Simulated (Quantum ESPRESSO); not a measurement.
## Na3SF (invented, antiperovskite type): band edges, effective masses and transport

Wanted: the gap, valleys, effective masses and constant-relaxation-time transport of Na3SF (invented, antiperovskite type).

Calculated with Quantum ESPRESSO 7.5; DFT PBEsol, scalar-relativistic, plane waves, GBRV ultrasoft pseudopotentials.

### Step 1. Starting point

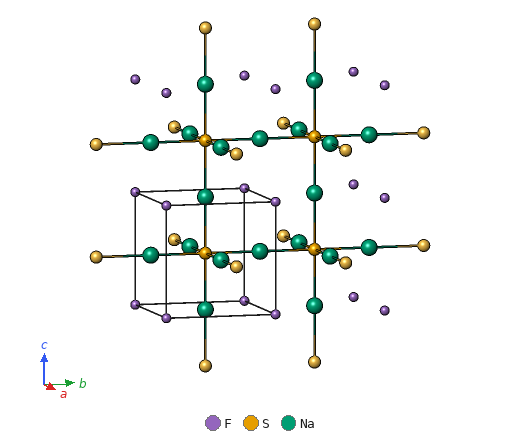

Start, viewed slightly off an axis; fluorine purple, sulfur orange, sodium teal. 1×2×2 cells are drawn. Some periodic images of atoms are drawn too.

### Step 2. A first look on a coarse mesh

A cheap first run: it tells metal from semiconductor and sets the mesh and the occupations of what follows.

File probe.in:

```
&control
   calculation = 'scf'
   prefix = 'x'
   outdir = './tmp'
   pseudo_dir = './pseudo'
   tprnfor = .true.
   tstress = .true.
   verbosity = 'high'
/
&system
   ibrav = 0
   nat = 5
   ntyp = 3
   ecutwfc = 45.0
   ecutrho = 270.0
   occupations = 'smearing'
   smearing = 'gaussian'
   degauss = 0.01
/
&electrons
   conv_thr = 1.0d-07
   mixing_beta = 0.7
   electron_maxstep = 100
/
ATOMIC_SPECIES
 F      18.9984  F.upf
 S      32.0600  S.upf
 Na     22.9898  Na.upf
CELL_PARAMETERS angstrom
     5.720000000    0.000000000    0.000000000
     0.000000000    5.720000000    0.000000000
     0.000000000    0.000000000    5.720000000
ATOMIC_POSITIONS crystal
 F      0.000000000   0.000000000   0.000000000
 S      0.500000000   0.500000000   0.500000000
 Na     0.500000000   0.500000000   0.000000000
 Na     0.500000000   0.000000000   0.500000000
 Na     0.000000000   0.500000000   0.500000000
K_POINTS automatic
 4 4 4 0 0 0
```

Run with:

```sh
$ OMP_NUM_THREADS=1 mpirun -n 4 pw.x -nk 4 -in probe.in > probe.out
```

Log:

```text
Program PWSCF v.7.5

     This program is part of the open-source Quantum ESPRESSO suite
     for quantum simulation of materials; please cite
         "P. Giannozzi et al., J. Phys.:Condens. Matter 21 395502 (2009);
         "P. Giannozzi et al., J. Phys.:Condens. Matter 29 465901 (2017);
         "P. Giannozzi et al., J. Chem. Phys. 152 154105 (2020);
     in publications or presentations arising from this work. More details at

     Message from routine setup:
     using ibrav=0 with symmetry is DISCOURAGED, use correct ibrav instead

     G-vector sticks info
     --------------------
     sticks:   dense  smooth     PW     G-vecs:    dense   smooth      PW
     Sum        2509    1669    489                94533    51483    8025

     Using Slab Decomposition

     bravais-lattice index     =            0
     lattice parameter (alat)  =      10.8092  a.u.
     unit-cell volume          =    1262.9457 (a.u.)^3
     number of atoms/cell      =            5
     number of atomic types    =            3
     number of electrons       =        40.00
     number of Kohn-Sham states=           24
     kinetic-energy cutoff     =      45.0000  Ry
     charge density cutoff     =     270.0000  Ry
     scf convergence threshold =      1.0E-07
     mixing beta               =       0.7000
     number of iterations used =            8  plain     mixing
     Exchange-correlation= SLA  PW   PSX  PSC
                           (   1   4  10   8   0   0   0)

     celldm(1)=  10.809233  celldm(2)=   0.000000  celldm(3)=   0.000000
     celldm(4)=   0.000000  celldm(5)=   0.000000  celldm(6)=   0.000000

     crystal axes: (cart. coord. in units of alat)
               a(1) = (   1.000000   0.000000   0.000000 )
               a(2) = (   0.000000   1.000000   0.000000 )
               a(3) = (   0.000000   0.000000   1.000000 )

     reciprocal axes: (cart. coord. in units 2 pi/alat)
               b(1) = (  1.000000  0.000000  0.000000 )
               b(2) = (  0.000000  1.000000  0.000000 )
               b(3) = (  0.000000  0.000000  1.000000 )

     PseudoPot. # 1 for F  read from file:
     ./pseudo/F.upf
     Pseudo is Ultrasoft, Zval =  7.0
     Using radial grid of  799 points,  4 beta functions with:
                l(1) =   0
                l(2) =   0
                l(3) =   1
                l(4) =   1
     Q(r) pseudized with  8 coefficients,  rinner =    0.950   0.950   0.950

     PseudoPot. # 2 for S  read from file:
     ./pseudo/S.upf
     Pseudo is Ultrasoft + core correction, Zval =  6.0
     Using radial grid of  907 points,  6 beta functions with:
                l(1) =   0
                l(2) =   0
                l(3) =   1
                l(4) =   1
                l(5) =   2
                l(6) =   2
     Q(r) pseudized with  8 coefficients,  rinner =    1.300   1.300   1.300
                                                       1.300   1.300

     PseudoPot. # 3 for Na read from file:
     ./pseudo/Na.upf
     Pseudo is Ultrasoft, Zval =  9.0
     Using radial grid of  819 points,  5 beta functions with:
                l(1) =   0
                l(2) =   0
                l(3) =   1
                l(4) =   1
                l(5) =   2
     Q(r) pseudized with  8 coefficients,  rinner =    1.250   1.250   1.250
                                                       1.250   1.250

     atomic species   valence    mass     pseudopotential
     F                 7.00    18.99840     F ( 1.00)
     S                 6.00    32.06000     S ( 1.00)
     Na                9.00    22.98980     Na( 1.00)

     48 Sym. Ops., with inversion, found

                                    s                        frac. trans.

      isym =  1     identity

 cryst.   s( 1) = (     1          0          0      )
                  (     0          1          0      )
                  (     0          0          1      )

 cart.    s( 1) = (  1.0000000  0.0000000  0.0000000 )
                  (  0.0000000  1.0000000  0.0000000 )
                  (  0.0000000  0.0000000  1.0000000 )

      isym =  2     180 deg rotation - cart. axis [0,0,1]

 cryst.   s( 2) = (    -1          0          0      )
                  (     0         -1          0      )
                  (     0          0          1      )

 cart.    s( 2) = ( -1.0000000  0.0000000  0.0000000 )
                  (  0.0000000 -1.0000000  0.0000000 )
                  (  0.0000000  0.0000000  1.0000000 )

      isym =  3     180 deg rotation - cart. axis [0,1,0]

 cryst.   s( 3) = (    -1          0          0      )
                  (     0          1          0      )
                  (     0          0         -1      )

 cart.    s( 3) = ( -1.0000000  0.0000000  0.0000000 )
                  (  0.0000000  1.0000000  0.0000000 )
                  (  0.0000000  0.0000000 -1.0000000 )

      isym =  4     180 deg rotation - cart. axis [1,0,0]

 cryst.   s( 4) = (     1          0          0      )
                  (     0         -1          0      )
                  (     0          0         -1      )

 cart.    s( 4) = (  1.0000000  0.0000000  0.0000000 )
                  (  0.0000000 -1.0000000  0.0000000 )
                  (  0.0000000  0.0000000 -1.0000000 )

      isym =  5     180 deg rotation - cart. axis [1,1,0]

 cryst.   s( 5) = (     0          1          0      )
[...]
cart.    s( 5) = (  0.0000000  1.0000000  0.0000000 )
[...]
isym =  6     180 deg rotation - cart. axis [1,-1,0]

 cryst.   s( 6) = (     0         -1          0      )
[...]
cart.    s( 6) = (  0.0000000 -1.0000000  0.0000000 )
[...]
isym =  7      90 deg rotation - cart. axis [0,0,-1]

 cryst.   s( 7) = (     0         -1          0      )
[...]
cart.    s( 7) = (  0.0000000  1.0000000  0.0000000 )
[...]
isym =  8      90 deg rotation - cart. axis [0,0,1]

 cryst.   s( 8) = (     0          1          0      )
[...]
cart.    s( 8) = (  0.0000000 -1.0000000  0.0000000 )
[...]
isym =  9     180 deg rotation - cart. axis [1,0,1]

 cryst.   s( 9) = (     0          0          1      )
[...]
cart.    s( 9) = (  0.0000000  0.0000000  1.0000000 )
[...]
isym = 10     180 deg rotation - cart. axis [-1,0,1]

 cryst.   s(10) = (     0          0         -1      )
[...]
cart.    s(10) = (  0.0000000  0.0000000 -1.0000000 )
[...]
-52.3238 -52.3234 -52.3233 -24.4330 -24.4329 -24.4329 -24.4317 -24.4317
   -24.4316 -24.3375 -24.3370 -24.3370 -19.4959 -11.1707  -1.9851  -1.7536
    -1.7536  -1.3352  -1.2707  -1.2707   1.2181   3.5399   4.1012   5.4344

     occupation numbers
     1.0000   1.0000   1.0000   1.0000   1.0000   1.0000   1.0000   1.0000
     1.0000   1.0000   1.0000   1.0000   1.0000   1.0000   1.0000   1.0000
     1.0000   1.0000   1.0000   1.0000   0.0000   0.0000   0.0000   0.0000

          k = 0.0000 0.0000-0.5000 (  6432 PWs)   bands (ev):

   -52.3237 -52.3235 -52.3233 -24.4329 -24.4323 -24.4323 -24.4322 -24.4322
   -24.4316 -24.3380 -24.3371 -24.3371 -19.4958 -11.1573  -2.1676  -1.7214
    -1.7214  -1.3914  -1.2928  -1.2928   1.9876   2.7677   4.6399   5.1168

     occupation numbers
     1.0000   1.0000   1.0000   1.0000   1.0000   1.0000   1.0000   1.0000
[...]
k = 0.0000 0.2500 0.2500 (  6458 PWs)   bands (ev):

[...]
occupation numbers
[...]
k = 0.0000 0.2500-0.5000 (  6404 PWs)   bands (ev):

[...]
occupation numbers
[...]
k = 0.0000-0.5000-0.5000 (  6416 PWs)   bands (ev):

[...]
occupation numbers
[...]
k = 0.2500 0.2500 0.2500 (  6430 PWs)   bands (ev):

[...]
occupation numbers
[...]
k = 0.2500 0.2500-0.5000 (  6424 PWs)   bands (ev):

[...]
occupation numbers
[...]
k = 0.2500-0.5000-0.5000 (  6456 PWs)   bands (ev):

[...]
occupation numbers
[...]
1.0000   1.0000   1.0000   1.0000   1.0000   1.0000   1.0000   1.0000
     1.0000   1.0000   1.0000   1.0000   0.0000   0.0000   0.0000   0.0000

          k =-0.5000-0.5000-0.5000 (  6488 PWs)   bands (ev):

   -52.3235 -52.3235 -52.3235 -24.4360 -24.4360 -24.4360 -24.4284 -24.4284
   -24.4284 -24.3502 -24.3319 -24.3319 -19.4956 -11.1044  -2.0518  -2.0518
    -2.0518  -1.3519  -1.3519  -1.3519   3.4236   3.4236   3.4236   4.8513

     occupation numbers
     1.0000   1.0000   1.0000   1.0000   1.0000   1.0000   1.0000   1.0000
     1.0000   1.0000   1.0000   1.0000   1.0000   1.0000   1.0000   1.0000
     1.0000   1.0000   1.0000   1.0000   0.0000   0.0000   0.0000   0.0000

     the Fermi energy is    -0.3675 ev

!    total energy              =    -358.27062981 Ry
     estimated scf accuracy    <       0.00000001 Ry
     smearing contrib. (-TS)   =      -0.00000000 Ry
     internal energy E=F+TS    =    -358.27062981 Ry

     The total energy is F=E-TS. E is the sum of the following terms:
     one-electron contribution =    -325.52469050 Ry
     hartree contribution      =     168.80591924 Ry
     xc contribution           =     -59.78631390 Ry
     ewald contribution        =    -141.76554465 Ry

     convergence has been achieved in  11 iterations

     Forces acting on atoms (cartesian axes, Ry/au):

     atom    1 type  1   force =     0.00000000    0.00000000    0.00000000
     atom    2 type  2   force =     0.00000000    0.00000000    0.00000000
     atom    3 type  3   force =     0.00000000    0.00000000    0.00000000
     atom    4 type  3   force =     0.00000000    0.00000000    0.00000000
     atom    5 type  3   force =     0.00000000    0.00000000    0.00000000
     The non-local contrib.  to forces
     atom    1 type  1   force =     0.00000000    0.00000000    0.00000000
     atom    2 type  2   force =     0.00000000    0.00000000    0.00000000
     atom    3 type  3   force =     0.00000000    0.00000000    0.00000000
     atom    4 type  3   force =     0.00000000    0.00000000    0.00000000
     atom    5 type  3   force =     0.00000000    0.00000000    0.00000000
     The ionic contribution  to forces
     atom    1 type  1   force =    -0.00000000   -0.00000000   -0.00000000
     atom    2 type  2   force =     0.00000000    0.00000000    0.00000000
     atom    3 type  3   force =     0.00000000    0.00000000   -0.00000000
     atom    4 type  3   force =     0.00000000   -0.00000000    0.00000000
     atom    5 type  3   force =    -0.00000000    0.00000000    0.00000000
     The local contribution  to forces
     atom    1 type  1   force =     0.00000000    0.00000000    0.00000000
[...]
The core correction contribution to forces
[...]
The Hubbard contrib.    to forces
[...]
atom    3 type  3   force =     0.00000000    0.00000000    0.00000000
     atom    4 type  3   force =     0.00000000    0.00000000    0.00000000
     atom    5 type  3   force =     0.00000000    0.00000000    0.00000000
     The SCF correction term to forces
     atom    1 type  1   force =     0.00000000   -0.00000000   -0.00000000
     atom    2 type  2   force =    -0.00000000   -0.00000000   -0.00000000
     atom    3 type  3   force =    -0.00000000    0.00000000   -0.00000000
     atom    4 type  3   force =    -0.00000000    0.00000000    0.00000000
     atom    5 type  3   force =     0.00000000    0.00000000   -0.00000000

     Total force =     0.000000     Total SCF correction =     0.000000

     Computing stress (Cartesian axis) and pressure

          total   stress  (Ry/bohr**3)                   (kbar)     P=      -32.93
  -0.00022384   0.00000000   0.00000000          -32.93        0.00        0.00
   0.00000000  -0.00022384   0.00000000            0.00      -32.93        0.00
   0.00000000   0.00000000  -0.00022384            0.00        0.00      -32.93

     kinetic stress (kbar)   5929.29      0.00      0.00
                                0.00   5929.29      0.00
                                0.00      0.00   5929.29

     local   stress (kbar)   8536.44      0.00      0.00
                                0.00   8536.44     -0.00
                                0.00     -0.00   8536.44

     nonloc. stress (kbar) -13440.04      0.00      0.00
                                0.00 -13440.04      0.00
                                0.00      0.00 -13440.04

     hartree stress (kbar)   6554.04      0.00     -0.00
                                0.00   6554.04     -0.00
                               -0.00     -0.00   6554.04

     exc-cor stress (kbar)  -1653.87      0.00      0.00
                                0.00  -1653.87      0.00
                                0.00      0.00  -1653.87

     corecor stress (kbar)   -454.62      0.00      0.00
                                0.00   -454.62      0.00
                                0.00      0.00   -454.62

     ewald   stress (kbar)  -5504.18      0.00      0.00
                                0.00  -5504.18      0.00
                                0.00      0.00  -5504.18

     hubbard stress (kbar)      0.00      0.00      0.00
                                0.00      0.00      0.00
                                0.00      0.00      0.00

     DFT-D   stress (kbar)      0.00      0.00      0.00
[...]
XDM     stress (kbar)      0.00      0.00      0.00
[...]
dft-nl  stress (kbar)      0.00      0.00      0.00
                                0.00      0.00      0.00
                                0.00      0.00      0.00

     TS-vdW  stress (kbar)      0.00      0.00      0.00
                                0.00      0.00      0.00
                                0.00      0.00      0.00

     MDB     stress (kbar)      0.00      0.00      0.00
                                0.00      0.00      0.00
                                0.00      0.00      0.00

     3D-RISM stress (kbar)      0.00      0.00      0.00
                                0.00      0.00      0.00
                                0.00      0.00      0.00

     Writing all to output data dir ./tmp/x.save/ :
     XML data file, charge density, pseudopotentials, collected wavefunctions

   JOB DONE.
```

Run time: 12 s. Hardware: 4 MPI ranks of Arm Neoverse V2, shared host; peak memory 0.19 GiB; 46 s of CPU time.

Numbers from this step:

```yaml
free_energy: -4874.5202 eV
energy_per_atom: -974.9040 eV
volume_per_atom: 37.43 Å³
pressure: -3.293 GPa
gap_on_the_ground_state_mesh: 1.968 eV
```

The cell starts stretched (-3.3 GPa), and the mesh shows a gap of 1.97 eV.

(Continued in part 2 of 5.)

[Launcher and loader lines and one remark on files are left out of these logs.]

[Logs are printed without paths, hosts, clocks, repeated set-up lines and the standing remarks that a program may print on its own settings, such as how far it seeks lower states.]

[Hosts, paths, dates, database ids (printed as entryN), source tags and the programs' standing remarks are cut or masked in the printed files.]
